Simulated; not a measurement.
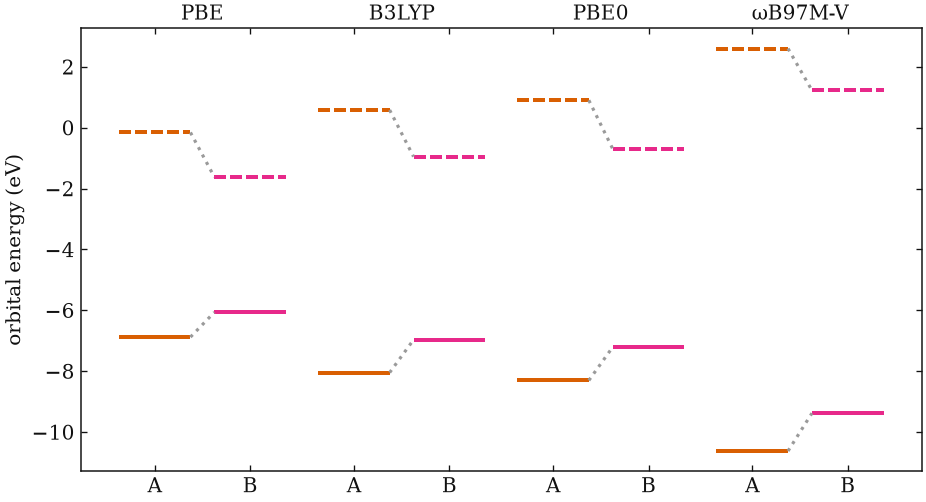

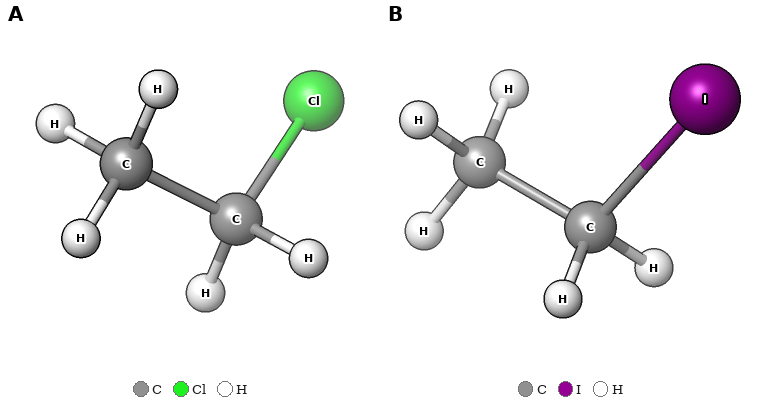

One change: A, C₂H₅Cl (SMILES CCCl), becomes B, C₂H₅I (SMILES CCI). Cl on C is replaced by I. HOMO (solid) and LUMO (dashed) computed in def2-TZVPP at PBE0-D4/def2-TZVP geometries, both minima by their frequencies, gas phase. Empty levels above zero depend strongly on the basis.

> What does the change do to HOMO and LUMO?

PBE: the HOMO rises by 0.82 eV, the LUMO falls by 1.46 eV, and the separation goes from 6.72 to 4.44 eV. B3LYP: the HOMO rises by 1.08 eV, the LUMO falls by 1.53 eV, and the separation goes from 8.63 to 6.02 eV. PBE0: the HOMO rises by 1.10 eV, the LUMO falls by 1.60 eV, and the separation goes from 9.21 to 6.51 eV. ωB97M-V: the HOMO rises by 1.24 eV, the LUMO falls by 1.37 eV, and the separation goes from 13.23 to 10.61 eV.

> Do the functionals agree on the effect?

They agree on the direction for both levels; the HOMO shift lies between 0.82 and 1.24 eV and the LUMO shift between −1.60 and −1.37 eV, while the separations themselves differ by up to 6.5 eV between functionals.

Note: core potentials past krypton; spin-orbit coupling is left out, and with I it can shift these values.
